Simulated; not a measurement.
# A Ga vacancy in spinel ZnGa2O4, 55 atoms, charge −3

Wanted: path and barrier of the jump (PBEsol and HSE06).

All numbers are computed with an electronic-structure code (PAW, plane waves).

## 1. Starting point

55 atoms (8 Zn, 15 Ga, 32 O); a = 8.340 Å, b = 8.340 Å, c = 8.340 Å, α = 90.00°, β = 90.00°, γ = 90.00°. All atoms were shaken off their sites by about 0.02 Å along each axis. Defect site 1: (0.500, 0.500, 0.500).

Plan of the steps: (2) PBEsol relaxation at the single k point (¼, ¼, ¼), on 1 × NVIDIA GB300 Max-Q with 8 threads of Arm Neoverse-V2; (3) HSE06 single point at the single k point (¼, ¼, ¼), on 1 × NVIDIA GB300 Max-Q with 8 threads of Arm Neoverse-V2; (4) PBEsol band at the single k point (¼, ¼, ¼), on 1 × NVIDIA GB300 Max-Q with 8 threads of Arm Neoverse-V2; (5) HSE06 single point at the single k point (¼, ¼, ¼), on 1 × NVIDIA GB300 Max-Q with 8 threads of Arm Neoverse-V2.

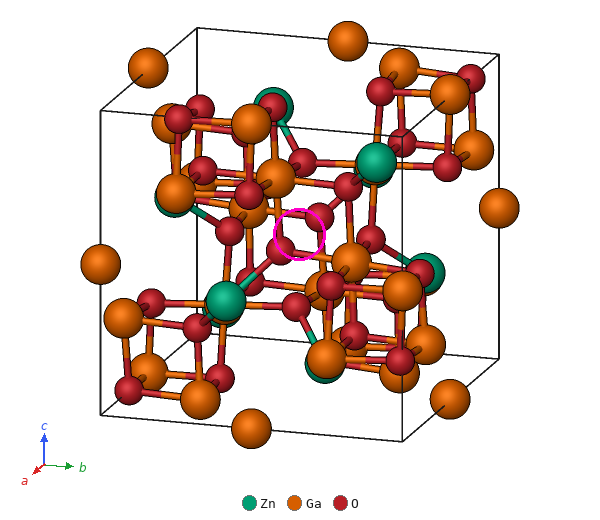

The starting cell, seen slightly off an axis (zinc teal, gallium orange, oxygen red). Rings mark the defect. Atoms on faces are repeated.

## 2. Relaxing the atoms with PBEsol

in.yaml reads:

```yaml
crystal:
  lattice:
    - [8.340016, 0.000000, 0.000000]
    - [0.000000, 8.340016, 0.000000]
    - [0.000000, 0.000000, 8.340016]
  atoms:
    - { symbol: Zn, position: [0.874963, 0.376085, 0.373447] }
    - { symbol: Zn, position: [0.379833, 0.876938, 0.374388] }
    - { symbol: Zn, position: [0.373732, 0.372650, 0.872597] }
    - { symbol: Zn, position: [0.124518, 0.124068, 0.124973] }
    - { symbol: Zn, position: [0.874846, 0.874738, 0.871514] }
    - { symbol: Zn, position: [0.623873, 0.623450, 0.122307] }
    - { symbol: Zn, position: [0.627576, 0.126535, 0.625011] }
    - { symbol: Zn, position: [0.124240, 0.625109, 0.627574] }
    - { symbol: Ga, position: [0.502221, 0.998828, 0.004254] }
    - { symbol: Ga, position: [0.750991, 0.251047, 0.006309] }
    - { symbol: Ga, position: [0.751825, 0.997719, 0.250814] }
    - { symbol: Ga, position: [0.998481, 0.499487, 0.998939] }
    - { symbol: Ga, position: [0.247330, 0.749517, 0.999981] }
    - { symbol: Ga, position: [0.001457, 0.001325, 0.495531] }
    - { symbol: Ga, position: [0.248403, 0.251405, 0.496581] }
    - { symbol: Ga, position: [0.245634, 0.501094, 0.247464] }
    - { symbol: Ga, position: [0.500106, 0.251095, 0.249514] }
    - { symbol: Ga, position: [0.747170, 0.750724, 0.498434] }
    - { symbol: Ga, position: [0.247328, 0.995847, 0.752451] }
    - { symbol: Ga, position: [0.745512, 0.499943, 0.751880] }
    - { symbol: Ga, position: [0.003938, 0.751058, 0.251760] }
    - { symbol: Ga, position: [0.994985, 0.249089, 0.747904] }
    - { symbol: Ga, position: [0.500068, 0.749588, 0.750772] }
    - { symbol: O, position: [0.514137, 0.013753, 0.237405] }
    - { symbol: O, position: [0.736223, 0.235866, 0.235463] }
    - { symbol: O, position: [0.515318, 0.240707, 0.010965] }
    - { symbol: O, position: [0.740846, 0.012272, 0.012375] }
    - { symbol: O, position: [0.011345, 0.507463, 0.238809] }
    - { symbol: O, position: [0.236624, 0.740132, 0.239809] }
    - { symbol: O, position: [0.009107, 0.743299, 0.012693] }
    - { symbol: O, position: [0.235452, 0.511799, 0.012908] }
    - { symbol: O, position: [0.010001, 0.013105, 0.736638] }
    - { symbol: O, position: [0.232095, 0.236729, 0.738952] }
    - { symbol: O, position: [0.012236, 0.235525, 0.509936] }
    - { symbol: O, position: [0.235048, 0.008617, 0.510797] }
    - { symbol: O, position: [0.261434, 0.259906, 0.260730] }
    - { symbol: O, position: [0.489097, 0.485084, 0.258856] }
    - { symbol: O, position: [0.488091, 0.264755, 0.487970] }
    - { symbol: O, position: [0.262569, 0.489592, 0.491663] }
    - { symbol: O, position: [0.510088, 0.513545, 0.740474] }
    - { symbol: O, position: [0.736295, 0.736020, 0.741652] }
    - { symbol: O, position: [0.511635, 0.739596, 0.508486] }
    - { symbol: O, position: [0.743213, 0.514591, 0.515090] }
    - { symbol: O, position: [0.759713, 0.764272, 0.262848] }
    - { symbol: O, position: [0.984980, 0.987870, 0.260329] }
    - { symbol: O, position: [0.985832, 0.759633, 0.486590] }
    - { symbol: O, position: [0.764026, 0.982299, 0.486092] }
    - { symbol: O, position: [0.764669, 0.263983, 0.761784] }
    - { symbol: O, position: [0.992587, 0.489677, 0.763002] }
    - { symbol: O, position: [0.990431, 0.257032, 0.991444] }
    - { symbol: O, position: [0.760106, 0.493311, 0.988210] }
    - { symbol: O, position: [0.263293, 0.764688, 0.760092] }
    - { symbol: O, position: [0.488903, 0.985261, 0.760469] }
    - { symbol: O, position: [0.486992, 0.765000, 0.989387] }
    - { symbol: O, position: [0.261169, 0.990094, 0.989252] }
  symmetry: { detect: false }
kpoints:
  mp_grid: { grid: [1, 1, 1], shift: [0.25, 0.25, 0.25] }
hamiltonian:
  xc: pbesol
total_charge: -3
scf:
  occupations: { method: fermi_dirac, width: 0.01 }
relax:
  f_tol: 0.03
  max_steps: 80
  escape_saddle: false
  adjacent_minimum: "off"
output:
  forces: true
  eigenvalues: true
  populations: true
  charged_corrections: { epsilon: 10.4 }
```

On the command line:

```
$ dft run in.yaml --threads 8 --pin off --max-ram 118750MiB --runs-dir r --events-out ev --progress --plain --backend cuda --devices 0,
```

The program printed:

```text
Pseudopotentials: kind: paw
Functional definition: PBEsol
  exchange = pbesol_x
  correlation = pbesol_c
Crystal: 55 atoms, lattice volume = 580.097 Å³
Basis set: ecut = 420 eV, 11363 PW (Γ), exchange–correlation on 120×120×120 points (8 copies of the dense FFT grid, shifted against one another)
Bands: 298, of which v1, the nominal top of the filled ones, is band 243 counted from 1 (242 counted from 0)
Symmetry: 1 space group operations
k-points: 1
Non-local potential: Zn, projectors of the file, l = 0: 2, l = 1: 2, l = 2: 3, l = 3: 1
Non-local potential: Ga, projectors of the file, l = 0: 2, l = 1: 2, l = 2: 3, l = 3: 1
Non-local potential: O, projectors of the file, l = 0: 2, l = 1: 2, l = 2: 1
PAW form: soft (Blöchl's): semilocal exchange-correlation on the pseudo side does not see the compensation charge
PAW frozen core: Zn, regenerated for the run's functional, and the local potential with it (the file was generated under x = pbe(κ = 0.804, μ = 0.2195149727645171), c = pbe(β = 0.06672455060314922))
PAW frozen core: Ga, regenerated for the run's functional, and the local potential with it (the file was generated under x = pbe(κ = 0.804, μ = 0.2195149727645171), c = pbe(β = 0.06672455060314922))
PAW frozen core: O, regenerated for the run's functional, and the local potential with it (the file was generated under x = pbe(κ = 0.804, μ = 0.2195149727645171), c = pbe(β = 0.06672455060314922))
PAW one-centre angular grid: Zn, 590 points (default); XC on 64 Gauss nodes
PAW one-centre angular grid: Ga, 590 points (default); XC on 64 Gauss nodes
PAW one-centre angular grid: O, 110 points (default); XC on 64 Gauss nodes
Initial density: superposition of atomic densities (neutral atoms scaled as one to the charged cell's electrons: chi_scale 0, normalization atom), corrected by the library's trained network
Initial wavefunctions: pseudopotential atomic-orbital guess
Functional: x = pbesol(κ = 0.804, μ = 0.12345679012345678), c = pbesol(β = 0.046)
SCF iter   1: F=—  HF=-100330.632134 eV  |F-HF|=—  |Δ(HF+E_count)|=         —  Δρ=3.91e-2  dr2=6.70e0  ethr=1.77e-3  ⟨swp⟩=6.0  Hψ=1056  notcnv=0  defer=42
preconditioner: auto → Resta (q_TF=auto, 2.649 Å⁻¹)  ε∞=5.6  [insulator: Δε(μ)=2.901 eV  Ē_g=15.919 eV  σ=0.010 eV  W_gap=1.00  n_scr=178 (ndim 8)  ℏωp=34.0 eV  f_vac=0.029  D(μ)=0.00/eV (n_scr^D=0)  ε∞_Penn≈5.6]
SCF iter   2: F=—  HF=-100328.650776 eV  |F-HF|=—  |Δ(HF+E_count)|=    1.98e0  Δρ=1.14e-2  dr2=7.71e-1  ethr=1.38e-3  ⟨swp⟩=2.0  Hψ=475  notcnv=0  defer=51
SCF iter   3: F=—  HF=-100328.361551 eV  |F-HF|=—  |Δ(HF+E_count)|=   2.89e-1  Δρ=5.87e-3  dr2=3.31e-1  ethr=1.59e-4  ⟨swp⟩=2.0  Hψ=560  notcnv=0  defer=51
SCF iter   4: F=—  HF=-100328.273856 eV  |F-HF|=—  |Δ(HF+E_count)|=   8.77e-2  Δρ=2.59e-3  dr2=5.04e-2  ethr=6.82e-5  ⟨swp⟩=2.0  Hψ=384  notcnv=0  defer=51
SCF iter   5: F=—  HF=-100328.268848 eV  |F-HF|=—  |Δ(HF+E_count)|=   5.01e-3  Δρ=1.29e-3  dr2=7.87e-3  ethr=1.04e-5  ⟨swp⟩=2.0  Hψ=559  notcnv=0  defer=51
SCF iter   6: F=—  HF=-100328.271397 eV  |F-HF|=—  |Δ(HF+E_count)|=   2.55e-3  Δρ=8.29e-4  dr2=3.75e-3  ethr=1.62e-6  ⟨swp⟩=2.0  Hψ=468  notcnv=0  defer=51
SCF iter   7: F=—  HF=-100328.270457 eV  |F-HF|=—  |Δ(HF+E_count)|=   9.40e-4  Δρ=1.93e-4  dr2=2.17e-4  ethr=7.72e-7  ⟨swp⟩=2.0  Hψ=467  notcnv=0  defer=51
SCF iter   8: F=—  HF=-100328.270658 eV  |F-HF|=—  |Δ(HF+E_count)|=   2.02e-4  Δρ=1.07e-4  dr2=6.10e-5  ethr=4.47e-8  ⟨swp⟩=2.0  Hψ=471  notcnv=0  defer=51
SCF iter   9: F=-100328.270650 eV  HF=-100328.270650 eV  |F-HF|=2.03e-7  |Δ(HF+E_count)|=   7.90e-6  Δρ=3.10e-5  dr2=5.17e-6  ethr=4.63e-9  ⟨swp⟩=13.0  Hψ=1667  notcnv=0
SCF 1 converged in 9 iterations: F = -100328.270650 eV  dr2 = 5.17e-6
relax step   1: F+E_penalty+E_count = -100328.27065049 eV  Δ(F+E_penalty+E_count) = +0.000e0 eV  max|allowed force component| = 2.744e0 eV/Å  Δτ_max = 0.0000 Å  (9 SCF iters, dr2 threshold 2.25e-5 eV, accepted)
[... 11 lines left out ...]
relax step   2: F+E_penalty+E_count = -100330.35869193 eV  Δ(F+E_penalty+E_count) = -2.088e0 eV  max|allowed force component| = 1.588e0 eV/Å  Δτ_max = 0.1733 Å  (6 SCF iters, dr2 threshold 1.00e-4 eV, accepted)
[... 6 lines left out ...]
relax step   3: F+E_penalty+E_count = -100331.11726213 eV  Δ(F+E_penalty+E_count) = -7.586e-1 eV  max|allowed force component| = 2.046e-1 eV/Å  Δτ_max = 0.1017 Å  (7 SCF iters, dr2 threshold 1.00e-4 eV, accepted)
[... 8 lines left out ...]
relax step   4: F+E_penalty+E_count = -100331.13426087 eV  Δ(F+E_penalty+E_count) = -1.700e-2 eV  max|allowed force component| = 1.230e-2 eV/Å  Δτ_max = 0.0177 Å  (6 SCF iters, dr2 threshold 2.62e-6 eV, accepted)
[... 7 lines left out ...]
relax step   5: F+E_penalty+E_count = -100331.13426160 eV  Δ(F+E_penalty+E_count) = -7.297e-7 eV  max|allowed force component| = 1.238e-2 eV/Å  Δτ_max = 0.0000 Å  (4 SCF iters, accepted)
SCF converged after 4 iterations
Free energy (F): -100331.134262 eV
Harris-Foulkes:  -100331.134262 eV  (|F-HF|=1.43e-9)
Internal energy: -100331.134262 eV  (E = F + TS)
E sigma→0 (E₀):  -100331.134262 eV
Fermi energy:    9.804254 eV
--- Per-component energies (eV) ---
  E_band       = -22.697815
  E_kinetic    = 8446.789323
  E_local      = -51355.931863  (includes V_loc(G=0)·N_el)
  E_nonlocal   = 13044.648750
  E_hartree    = 22464.168770
  E_xc         = -4446.239962
  E_vxc        = -4293.485929  (∫ρ·V_xc dr)
  E_paw        = -48632.990263  (= ΣΔE_a)
  E_vpaw       = -10793.126512  (= ΣTr[D̂ρ^β])
  E_aug_tail   = 0.075412  (compensation charges beyond the density's cutoff)
  E_ewald      = -39872.107148
  E_core_change = 20.452720  (= ΣΔE_core)
  E_smearing   = -0.000000  (= −TS)
  E_closure    = 0.000000  (closes the sum)
  E_deformation_potential = -49.529124  (in the stress; not in F)
  Σ components = -100331.134262   (vs F -100331.134262, Δ=0.00e0)
--- Forces (eV/Å), atoms counted from 1 ---
  atom   1  Zn    -0.00862759     0.00355100     0.00716527
  atom   2  Zn     0.00366493    -0.00751520     0.00614076
  atom   3  Zn     0.00507525     0.00941622    -0.00322693
  atom   4  Zn     0.00449976     0.00408586     0.00439244
  atom   5  Zn    -0.00462361    -0.00388759    -0.00472831
  atom   6  Zn    -0.00275166    -0.00388933     0.01065698
  atom   7  Zn    -0.00708138     0.00804600    -0.00216977
  atom   8  Zn     0.00548806    -0.00454914    -0.00679798
  atom   9  Ga     0.00200819    -0.00116698    -0.00080617
  atom  10  Ga    -0.00260445     0.00257396     0.00067177
  atom  11  Ga    -0.00390780     0.00039825     0.00265984
  atom  12  Ga    -0.00119268    -0.00163463    -0.00251903
  atom  13  Ga     0.00049158    -0.00332856    -0.00015385
  atom  14  Ga     0.00406482     0.00026312     0.00007036
  atom  15  Ga     0.00564541     0.00352259    -0.00321543
  atom  16  Ga     0.00401096     0.00060372    -0.00016939
  atom  17  Ga    -0.00283562     0.00758492     0.00459754
  atom  18  Ga    -0.00422146    -0.00790298     0.00219134
  atom  19  Ga     0.00481028    -0.00088558    -0.00397813
  atom  20  Ga    -0.00142028    -0.00108606    -0.00848211
  atom  21  Ga     0.00268542    -0.00117000     0.00485320
  atom  22  Ga     0.00266046     0.00366397    -0.00193932
  atom  23  Ga     0.00103107    -0.00277811    -0.00492577
  atom  24  O      0.00261756    -0.00247003    -0.00502471
  atom  25  O      0.00718768    -0.00441881    -0.00571912
  atom  26  O      0.00547514    -0.00248093     0.00008000
  atom  27  O      0.00561049    -0.00062181    -0.00323384
  atom  28  O      0.00165620     0.00386968    -0.00218791
  atom  29  O     -0.00509528     0.00585492    -0.00571846
  atom  30  O     -0.00150759     0.00621595    -0.00005924
  atom  31  O     -0.00696024     0.00466145    -0.00084072
  atom  32  O     -0.00355520    -0.00155289     0.00573419
  atom  33  O     -0.00619114    -0.00731986     0.00749681
  atom  34  O     -0.00418329    -0.00293153     0.00486373
  atom  35  O     -0.00242596    -0.00214914     0.00498956
  atom  36  O     -0.00944736    -0.00828508    -0.01238482
  atom  37  O      0.00554400     0.00012981     0.00487868
  atom  38  O      0.00214592     0.00371263     0.00198535
  atom  39  O      0.00183975     0.00012813     0.00320147
  atom  40  O     -0.00049842    -0.00309514    -0.00479938
  atom  41  O      0.01006460     0.00870303     0.01106510
  atom  42  O      0.00007111    -0.00218344    -0.00476244
  atom  43  O     -0.00608465    -0.00408144    -0.00513430
  atom  44  O      0.00521644     0.00302716    -0.00963563
  atom  45  O      0.00088667     0.00209696    -0.00788677
  atom  46  O      0.00143282     0.00354870    -0.00497837
  atom  47  O      0.00239748     0.00349983    -0.00206783
  atom  48  O      0.00730170    -0.00480890     0.00552442
  atom  49  O     -0.00117003    -0.00319916     0.00497224
  atom  50  O      0.00114364    -0.00612710     0.00303172
  atom  51  O      0.00450557    -0.00406667     0.00161432
  atom  52  O     -0.00738002     0.00468112     0.00697302
  atom  53  O     -0.00485396     0.00416805     0.00543559
  atom  54  O     -0.00520171    -0.00039791     0.00083696
  atom  55  O     -0.00740372     0.00197983     0.00145265
  max |Σ_I F_I| component: 1.04e-5 eV/Å
--- Charged-cell corrections in eV (Makov–Payne, q = -3.000 e, ε = 10.400) ---
  F (periodic)     = -100331.134262  (uncorrected; the corrections below are reported, never added to it)
  E_corr1          = +2.119673  (monopole, q²α_M/2εL)
  F Makov-Payne    = -100329.014588  (F + E_corr1; no measured alignment; for a localised charge, not one spread in a band: unchecked)
--- Band table (eV) ---
  k-point 0: bands = [... 231 lower levels ..., "7.4409", "7.5183", "7.5981", "7.5982", "7.6639", "7.6697", "7.6699", "7.8101", "8.0684", "8.0685", "8.1499", "8.1502", "11.4515", "13.1330", "13.1332", "13.3002", "14.1282", "14.1282", "14.1945", "14.1948", "14.2201", "14.3050", "14.4171", "14.5251", ... 43 higher levels ...]
--- Relaxed structure (5 steps of the walk, 5 accepted, 0 SCFs on fresh bases) ---
  F+E_penalty+E_count = -100331.13426160 eV   max|allowed force component| = 1.238e-2 eV/Å
  atoms:
    - { symbol: Zn, position: [0.8796893187263912, 0.3777289267087026, 0.37754849555746856] }
    - { symbol: Zn, position: [0.3773328466221416, 0.8800775309973329, 0.37754615184220974] }
[... 14 atoms left out ...]
    - { symbol: Ga, position: [0.5036815664139025, 0.2595323425173358, 0.2594475137008263] }
    - { symbol: Ga, position: [0.7401502008190559, 0.740565262732512, 0.4959318734230743] }
[... 1 atom left out ...]
    - { symbol: Ga, position: [0.7401439959483698, 0.49612140333191546, 0.7405005706614652] }
[... 16 atoms left out ...]
    - { symbol: O, position: [0.48422153047309713, 0.4845897305093098, 0.23645425720154548] }
    - { symbol: O, position: [0.48423992869032556, 0.23664501755224576, 0.48449652647326485] }
    - { symbol: O, position: [0.2362923763250565, 0.4846331304545815, 0.48449700522108335] }
    - { symbol: O, position: [0.5151075472390041, 0.5155494919842865, 0.7634495839313904] }
[... 1 atom left out ...]
    - { symbol: O, position: [0.5150859246468745, 0.7634272046025715, 0.5153732908724681] }
    - { symbol: O, position: [0.7632171046593915, 0.5155424444594712, 0.5154681146537048] }
[... 12 atoms left out; the next input holds them all, rounded ...]
--- Löwdin populations: 55 sites ---
  site symbol       q [e]
     0     Zn     10.5162
     1     Zn     10.5162
     2     Zn     10.5161
     3     Zn     10.5210
     4     Zn     10.5210
     5     Zn     10.5162
     6     Zn     10.5162
     7     Zn     10.5162
     8     Ga     12.1191
     9     Ga     12.1112
    10     Ga     12.1112
    11     Ga     12.1191
    12     Ga     12.1112
    13     Ga     12.1191
    14     Ga     12.1045
    15     Ga     12.1045
    16     Ga     12.1045
    17     Ga     12.1045
    18     Ga     12.1112
    19     Ga     12.1045
    20     Ga     12.1112
    21     Ga     12.1112
    22     Ga     12.1045
    23      O      6.7885
    24      O      6.7818
    25      O      6.7885
    26      O      6.7950
    27      O      6.7885
    28      O      6.7818
    29      O      6.7950
    30      O      6.7885
    31      O      6.7950
    32      O      6.7819
    33      O      6.7885
    34      O      6.7885
    35      O      6.8212
    36      O      6.8523
    37      O      6.8523
    38      O      6.8522
    39      O      6.8523
    40      O      6.8212
    41      O      6.8523
    42      O      6.8523
    43      O      6.7818
    44      O      6.7950
    45      O      6.7885
    46      O      6.7885
    47      O      6.7819
    48      O      6.7885
    49      O      6.7950
    50      O      6.7884
    51      O      6.7818
    52      O      6.7885
    53      O      6.7885
    54      O      6.7950
  spilling = 0.005207 (of n_electrons = 486.000000)
```

Wall time 4.4 s (1 × NVIDIA GB300 Max-Q with 8 threads of Arm Neoverse-V2, shared host); peak host memory 1.9 GiB.

Step by step:

| accepted step | energy change (eV) | largest force component (eV/Å) | SCF cycles |
| --- | --- | --- | --- |
| 1 | 0.000 | 2.744 | 9 |
| 2 | -2.088 | 1.588 | 6 |
| 3 | -2.847 | 0.205 | 7 |
| 4 | -2.864 | 0.012 | 6 |
| 5 | -2.864 | 0.012 | 4 |

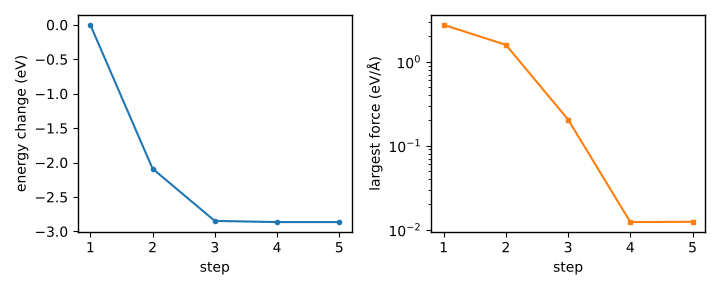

Energy and largest force component along the relaxation.

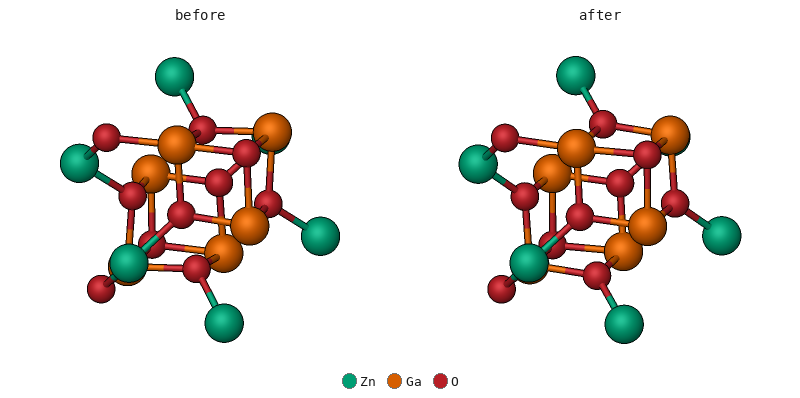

The atoms within about 4 Å of the defect, before and after.

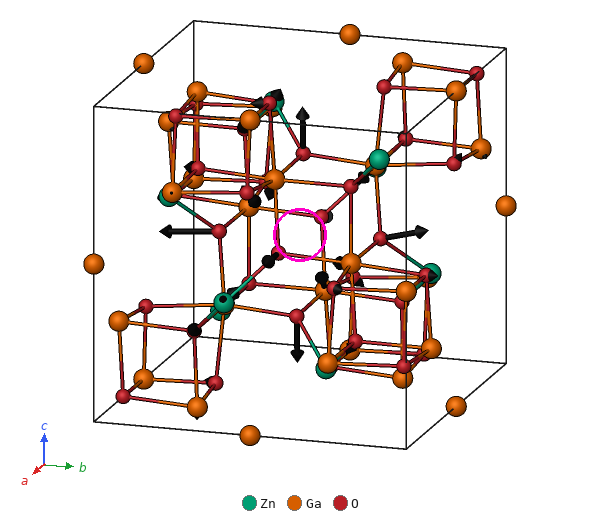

The relaxed cell; black arrows show the larger shifts of the atoms, drawn 7 times longer.

Distances from the vacant site:

| atom | before (Å) | after (Å) | own shift (Å) |
| --- | --- | --- | --- |
| O43 | 2.036 | 2.203 | 0.167 |
| O38 | 1.967 | 2.204 | 0.238 |
| O42 | 2.002 | 2.204 | 0.209 |
| O40 | 2.010 | 2.205 | 0.197 |
| O37 | 2.017 | 2.206 | 0.191 |
| O39 | 1.983 | 2.207 | 0.231 |
| Ga20 | 2.934 | 2.835 | 0.110 |
| Ga18 | 2.936 | 2.835 | 0.105 |

Spacing of the frontier levels at the single k point (¼, ¼, ¼): 3.30 eV (8.150 to 11.452 eV).

[end of part 1 of 2]
